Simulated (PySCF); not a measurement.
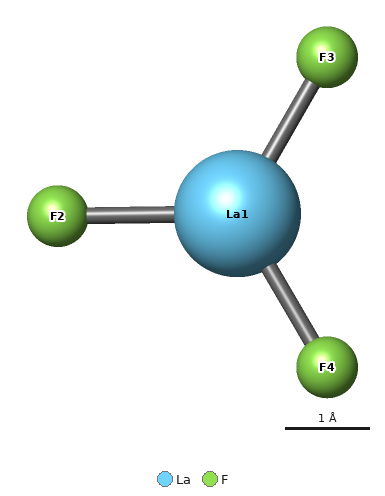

*The structure as given in the input (ball-and-stick view, seen on its broad side; atoms are numbered from 1 in the order of the input). Sticks mark near contacts.*

Bond lengths as drawn: F–La 2.15 Å.

# Run report: LaF$_{3}$, frequency calculation

LaF$_{3}$, computed with RKS-based PBE0, La def2-TZVP with ECP46, F def2-TZVP; non-relativistic Hamiltonian with a scalar-relativistic core potential; density fitting (PySCF 2.14.0).

Input
```python
from pyscf import gto, scf, dft
mol = gto.M(atom='''
La     0.000000     0.000000     0.000000
F     -0.000000     0.000000     2.152338
F      1.863979     0.000000    -1.076169
F     -1.863979     0.000000    -1.076169''',
    basis={'La': 'def2-TZVP', 'F': 'def2-TZVP'},
    ecp={'La': 'def2-TZVP'},
    charge=0, spin=0)
mf = dft.RKS(mol, xc='PBE0')
mf.grids.atom_grid = (75, 302)
mf.grids.prune = None
aux = {'La': 'def2-universal-JKFIT', 'F': 'def2-universal-JKFIT'}
mf = mf.density_fit(auxbasis=aux)
mf.conv_tol = 1e-09
mf.diis_space = 10
mf.max_cycle = 60
mf.verbose = 4
mf.kernel()
```

The script is an equivalent of the set-up of the self-consistent field. The run itself was carried out by a driver, which started from the orbitals of the step before it where there was one and computed the further properties.

Run as:
```bash
OMP_NUM_THREADS=4 python axn.py task.json out
```

What the program printed
```
init E= -331.204958802377
  HOMO = -0.361635139291788  LUMO = -0.0806043489798782  gap/eV = 7.64724
cycle= 1 E= -331.204958802376  delta_E= 1.02e-12  |g|= 3.89e-06  |ddm|= 3.3e-06
  HOMO = -0.361635947876848  LUMO = -0.0806041422831757  gap/eV = 7.64726
Extra cycle  E= -331.204958802371  delta_E= 5.12e-12  |g|= 7.11e-06  |ddm|= 5.03e-06
converged SCF energy = -331.204958802371
```

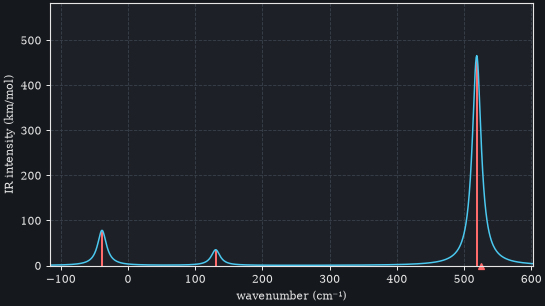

*Harmonic infrared spectrum, unscaled: sticks (degenerate modes added up, dark ones marked on the axis) with a Lorentzian envelope of 16 cm⁻¹ full width, scaled to the tallest stick; imaginary modes are drawn at negative wavenumbers.*

6 modes from 39i to 525 cm⁻¹, 1 imaginary beyond 8i (39i cm⁻¹): not a clean minimum; so soft a mode can be a shallow saddle, an incomplete relaxation or noise of the force constants. The strongest line is at 519 cm⁻¹ (466 km/mol). All modes, in cm⁻¹ (km/mol): 39i (78), 131 (17.4), 131 (17.4), 519 (233), 519 (233), 525 (0.0).

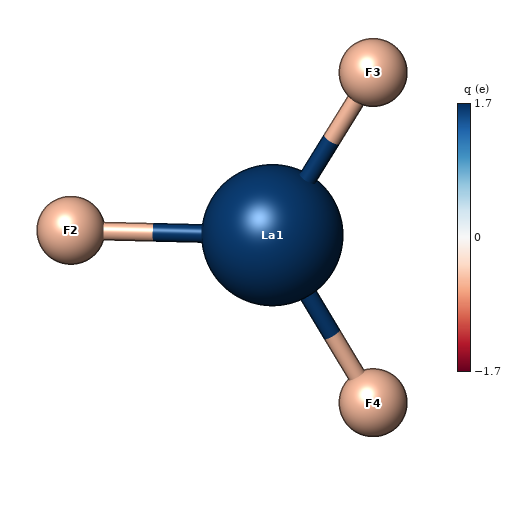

*Mulliken charges, as the colour of each atom (ball-and-stick view, seen at a tilt; atoms are numbered from 1 in the order of the input).*

By element: La +1.61 and F −0.54 e.

Results in brief

```tsv
quantity	value
outcome	converged
total energy	−331.204959 hartree
HOMO	−9.84 eV
LUMO	−2.19 eV
zero-point energy	0.004154 hartree
dipole moment	0.00 D
wavenumbers, lowest and highest	39i and 525 cm⁻¹
hardware	4 threads of Arm Neoverse V2, 24 GiB of memory available, shared host
wall time	26 s (CPU time 86 s)
peak memory	1.9 GiB
```
